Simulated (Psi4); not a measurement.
Single-point calculation, with input and output: CH4ClGeO (part 1 of 2)

The run: single-point calculation of CH4ClGeO, multiplicity 2, SMILES [CH3][Ge]([OH])[Cl]. Method and program: M06-2X/def2-SVP, UKS (Psi4 1.11).

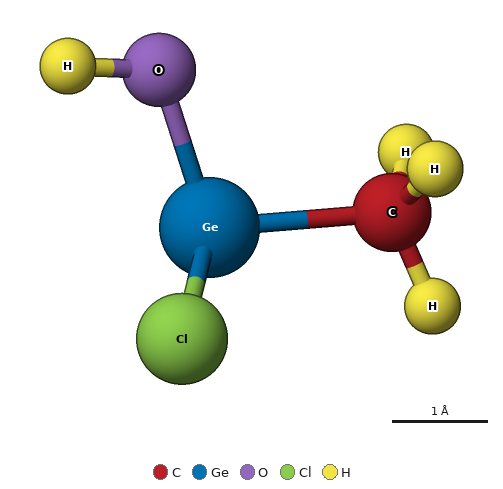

Fig. 1: The structure (ball-and-stick view, seen at a tilt). Sticks mark near contacts.

### Input file (input.in)
```
memory 1600 mb

molecule molecule1 {
  0 2
  C      0.089499     1.377384    -0.033466
  Ge    -0.642001    -0.411216     0.285134
  O      0.734099    -1.362316     0.892434
  Cl    -1.227601    -1.289816    -1.626966
  H      0.438999     1.794684     0.910534
  H      0.926399     1.264884    -0.725166
  H     -0.675301     2.018484    -0.468466
  H      0.584600    -2.453200     0.797100
  symmetry c1
}

set {
  basis     def2-SVP
  reference uks
}

set reference uhf
set stability_analysis follow
set max_attempts 5
energy("scf")
set reference uks
set stability_analysis none
set guess read
set guess_mix false

e, wfn = energy("m06-2x", return_wfn=True)
print_variables()
```

Run on 1 thread of AMD EPYC (Zen 5), 32 GiB of memory available, shared host.

Run as:
```bash
psi4 -n 1 input.in input.out
```

### Log
```
Psi4 1.11 release

   => Loading Basis Set <=

    Name: DEF2-SVP
    Role: ORBITAL
    Keyword: BASIS

         ---------------------------------------------------------
                                   SCF
                              UHF Reference
                        1 Threads,   1525 MiB Core
         ---------------------------------------------------------

  ==> Geometry <==

    Molecular point group: c1
    Full point group: C1

    Geometry (in Angstrom), charge = 0, multiplicity = 2:

       Center              X                  Y                   Z               Mass
    ------------   -----------------  -----------------  -----------------  -----------------
         C            0.630847217794     1.931735169181     0.118573642612    12.000000000000
         GE          -0.100652782206     0.143135169181     0.437173642612    73.921177761000
         O            1.275447217794    -0.807964830819     1.044473642612    15.994914619570
         CL          -0.686252782206    -0.735464830819    -1.474926357388    34.968852682000
         H            0.980347217794     2.349035169181     1.062573642612     1.007825032230
         H            1.467747217794     1.819235169181    -0.573126357388     1.007825032230
         H           -0.133952782206     2.572835169181    -0.316426357388     1.007825032230
         H            1.125948217794    -1.898848830819     0.949139642612     1.007825032230

  Running in c1 symmetry.

  Rotational constants: A =      0.17706  B =      0.09314  C =      0.07054 [cm^-1]
  Rotational constants: A =   5308.03672  B =   2792.12181  C =   2114.74250 [MHz]
  Nuclear repulsion =  362.335481624014164

  Charge       = 0
  Multiplicity = 2
  Electrons    = 67
  Nalpha       = 34
  Nbeta        = 33

  ==> Algorithm <==

  SCF Algorithm Type is DF.
  DIIS enabled.
  MOM disabled.
  Fractional occupation disabled.
  Guess Type is SAD.
  Energy threshold   = 1.00e-06
  Density threshold  = 1.00e-06
  Integral threshold = 1.00e-12

  ==> Primary Basis <==

  Basis Set: DEF2-SVP
    Blend: DEF2-SVP
    Number of shells: 44
    Number of basis functions: 98
    Number of Cartesian functions: 104
    Spherical Harmonics?: true
    Max angular momentum: 2

   => Loading Basis Set <=

    Name: (DEF2-SVP AUX)
    Role: JKFIT
    Keyword: DF_BASIS_SCF

  ==> Integral Setup <==

  DFHelper Memory: AOs need 0.048 GiB; user supplied 1.118 GiB.
  SCF_SUBTYPE=INCORE selected. In-core MEM_DF algorithm will be used.
  Using in-core AOs.

  ==> MemDFJK: Density-Fitted J/K Matrices <==

    J tasked:                   Yes
    K tasked:                   Yes
    wK tasked:                   No
    Memory [MiB]:              1144
    Algorithm:                 Core
    Schwarz Cutoff:           1E-12
    Mask sparsity (%):       2.3324
    Fitting Condition:        1E-10

   => Auxiliary Basis Set <=

  Basis Set: (DEF2-SVP AUX)
    Blend: DEF2-UNIVERSAL-JKFIT
    Number of shells: 172
    Number of basis functions: 618
    Number of Cartesian functions: 788
    Spherical Harmonics?: true
    Max angular momentum: 5

  Minimum eigenvalue in the overlap matrix is 1.1356557025E-02.
  Reciprocal condition number of the overlap matrix is 2.1923625063E-03.
    Using symmetric orthogonalization.

  ==> Pre-Iterations <==

  SCF Guess: Superposition of Atomic Densities via on-the-fly atomic UHF (no occupation information).

   -------------------------
    Irrep   Nso     Nmo
   -------------------------
     A         98      98
   -------------------------
    Total      98      98
   -------------------------

  ==> Iterations <==

                           Total Energy        Delta E     RMS |[F,P]|

   @DF-UHF iter SAD: -2644.64261437767163   -2.64464e+03   0.00000e+00
   @DF-UHF iter   1: -2648.43990328451036   -3.79729e+00   2.10112e-02 DIIS/ADIIS
   @DF-UHF iter   2: -2649.04207642128222   -6.02173e-01   1.59630e-02 DIIS/ADIIS
   @DF-UHF iter   3: -2649.45341483073662   -4.11338e-01   9.95978e-04 DIIS/ADIIS
   @DF-UHF iter   4: -2649.45820306637825   -4.78824e-03   2.38900e-04 DIIS/ADIIS
   @DF-UHF iter   5: -2649.45881230718214   -6.09241e-04   1.16595e-04 DIIS/ADIIS
   @DF-UHF iter   6: -2649.45898894023685   -1.76633e-04   4.81145e-05 DIIS
   @DF-UHF iter   7: -2649.45902674797071   -3.78077e-05   2.12432e-05 DIIS
   @DF-UHF iter   8: -2649.45903577429453   -9.02632e-06   8.92331e-06 DIIS
   @DF-UHF iter   9: -2649.45903738956804   -1.61527e-06   3.29763e-06 DIIS
   @DF-UHF iter  10: -2649.45903762020589   -2.30638e-07   1.35554e-06 DIIS
   @DF-UHF iter  11: -2649.45903765998992   -3.97840e-08   5.54587e-07 DIIS
  Energy and wave function converged.

    Wavefunction stable under totally symmetric rotations.
    Lowest totally symmetric eigenvalue: 0.177298
    Lowest UHF->UHF stability eigenvalues:
       A 0.177298

    Stability analysis over.

  ==> Post-Iterations <==

   @Spin Contamination Metric:   7.032691120E-03
   @S^2 Expected:                7.500000000E-01
   @S^2 Observed:                7.570326911E-01
   @S   Expected:                5.000000000E-01
   @S   Observed:                5.000000000E-01

    Orbital Energies [Eh]
    ---------------------

    Alpha Occupied:

       1A   -405.240563     2A   -104.771578     3A    -52.165797
       4A    -46.267832     5A    -46.266264     6A    -46.265297
       7A    -20.568321     8A    -11.245867     9A    -10.534635
      10A     -8.010521    11A     -8.006657    12A     -8.006300
      13A     -7.227890    14A     -5.207754    15A     -5.203872
      16A     -5.200969    17A     -1.683025    18A     -1.679636
      19A     -1.676637    20A     -1.674778    21A     -1.673618
      22A     -1.278287    23A     -1.071323    24A     -0.957751
      25A     -0.702219    26A     -0.613839    27A     -0.587297
      28A     -0.575637    29A     -0.539141    30A     -0.521160
      31A     -0.486416    32A     -0.455690    33A     -0.445669
      34A     -0.339321

    Alpha Virtual:

      35A      0.139613    36A      0.155763    37A      0.174499
      38A      0.219942    39A      0.242685    40A      0.251410
      41A      0.257885    42A      0.335665    43A      0.479382
      44A      0.489401    45A      0.523163    46A      0.532445
      47A      0.550931    48A      0.613522    49A      0.648628
      50A      0.720251    51A      0.725484    52A      0.782298
      53A      0.791773    54A      0.860942    55A      0.867009
      56A      0.906284    57A      0.909630    58A      0.967429
      59A      1.058496    60A      1.077000    61A      1.086148
      62A      1.091781    63A      1.111395    64A      1.191664
      65A      1.229382    66A      1.249307    67A      1.299675
      68A      1.318986    69A      1.430467    70A      1.524324
      71A      1.546550    72A      1.562400    73A      1.669576
      74A      1.718894    75A      1.779017    76A      1.890284
      77A      1.998819    78A      2.008850    79A      2.061709
      80A      2.244409    81A      2.258857    82A      2.262624
      83A      2.468981    84A      2.717903    85A      2.732422
      86A      2.735992    87A      2.823680    88A      2.848271
      89A      2.877057    90A      2.919193    91A      3.065172
      92A      3.081303    93A      3.187447    94A      3.214136
      95A      3.254797    96A      3.259967    97A      3.467959
      98A      3.925312

    Beta Occupied:

       1A   -405.238139     2A   -104.770306     3A    -52.164069
       4A    -46.266106     5A    -46.264984     6A    -46.264104
       7A    -20.562790     8A    -11.240950     9A    -10.533257
      10A     -8.007155    11A     -8.005661    12A     -8.004328
      13A     -7.221949    14A     -5.203339    15A     -5.200755
      16A     -5.195470    17A     -1.681642    18A     -1.677537
      19A     -1.672843    20A     -1.672347    21A     -1.670235
      22A     -1.262802    23A     -1.060319    24A     -0.943613
      25A     -0.676667    26A     -0.597326    27A     -0.577430
      28A     -0.570550    29A     -0.509352    30A     -0.500640
      31A     -0.461302    32A     -0.447185    33A     -0.435594

    Beta Virtual:

      34A      0.030595    35A      0.154246    36A      0.177999
      37A      0.193515    38A      0.234610    39A      0.253173
      40A      0.254769    41A      0.277710    42A      0.350153
      43A      0.491014    44A      0.516468    45A      0.543126
      46A      0.545464    47A      0.575697    48A      0.653171
      49A      0.671495    50A      0.730641    51A      0.735098
      52A      0.791709    53A      0.801433    54A      0.865877
      55A      0.871392    56A      0.910073    57A      0.916390
      58A      0.982744    59A      1.062949    60A      1.079921
      61A      1.090235    62A      1.100680    63A      1.123644
      64A      1.201994    65A      1.239056    66A      1.251489
      67A      1.312014    68A      1.326867    69A      1.434754
      70A      1.531217    71A      1.550824    72A      1.569746
      73A      1.673370    74A      1.719813    75A      1.778982
      76A      1.893443    77A      2.000117    78A      2.009569
      79A      2.069058    80A      2.247557    81A      2.264378
      82A      2.268377    83A      2.475100    84A      2.726456
      85A      2.737468    86A      2.743065    87A      2.839045
      88A      2.858612    89A      2.886355    90A      2.927501
      91A      3.071845    92A      3.090983    93A      3.194904
      94A      3.221312    95A      3.258128    96A      3.263259
      97A      3.476709    98A      3.929635

    Final Occupation by Irrep:
              A
    DOCC [    33 ]
    SOCC [     1 ]
    NA   [    34 ]
    NB   [    33 ]

  @DF-UHF Final Energy: -2649.45903765998992

   => Energetics <=

    Nuclear Repulsion Energy =            362.3354816240141645
    One-Electron Energy =               -4409.8765998302915250
    Two-Electron Energy =                1398.0820805462872158
    Total Energy =                      -2649.4590376599899173

  UHF NO Occupations:
  HONO-2 :   32  A 1.9991747
  HONO-1 :   33  A 1.9980547
  HONO-0 :   34  A 1.0000000
  LUNO+0 :   35  A 0.0019453
  LUNO+1 :   36  A 0.0008253
  LUNO+2 :   37  A 0.0004468
  LUNO+3 :   38  A 0.0000671

Computation Completed

Properties will be evaluated at   0.000000,   0.000000,   0.000000 [a0]

Properties computed using the SCF density matrix

 Multipole Moments:

 ------------------------------------------------------------------------------------
     Multipole            Electronic (a.u.)      Nuclear  (a.u.)        Total (a.u.)
 ------------------------------------------------------------------------------------

 L = 1.  Multiply by 2.5417464519 to convert [e a0] to [Debye]
 Dipole X            :         -4.9700675            4.8028610           -0.1672065
 Dipole Y            :         -3.6061734            3.8670833            0.2609098
 Dipole Z            :          2.2013629           -1.6909268            0.5104361
 Magnitude           :                                                    0.5971406

 ------------------------------------------------------------------------------------

	total time  =          4 seconds =       0.07 minutes

   => Loading Basis Set <=

    Name: DEF2-SVP
    Role: ORBITAL
    Keyword: BASIS

         ---------------------------------------------------------
                                   SCF
                              UKS Reference
                        1 Threads,   1525 MiB Core
         ---------------------------------------------------------

  ==> Geometry <==

    Molecular point group: c1
    Full point group: C1

    Geometry (in Angstrom), charge = 0, multiplicity = 2:
```

Timing: the Psi4 run behind this (8 atoms in its input) needed 14 s of wall time on one thread of AMD EPYC 9R45 (Zen 5). The machine was shared, so the time is rough.
